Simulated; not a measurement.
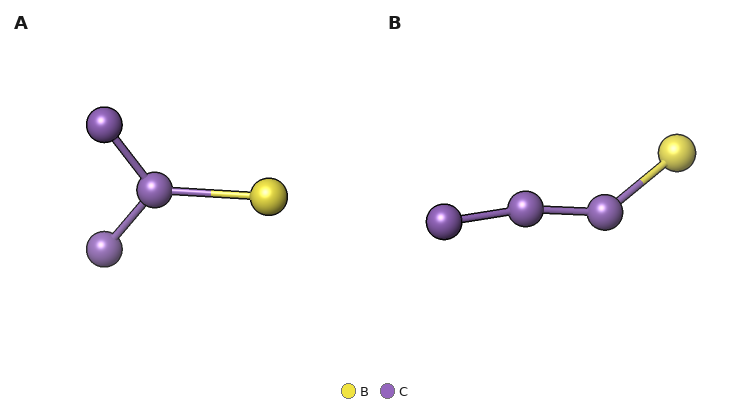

2 stationary structures of one formula. Charge +1, singlet. Geometries: PBE0-D4/def2-TZVP. Electronic energies: PBE0-D4/def2-TZVPP, without zero-point energy. No frequency run is at hand to confirm each as a minimum.

Which is lowest in energy, and by how much?

B is lowest; A lies 1.232 eV above it (C2v).

Of two timed runs behind this (PBE0-D4/def2-TZVPP; inputs of 4 atoms), the shorter took 0.7 s of wall time and the longer 0.75 s, on 2 threads of Intel Xeon Platinum 8488C. The hosts were shared, and the program was a development build.
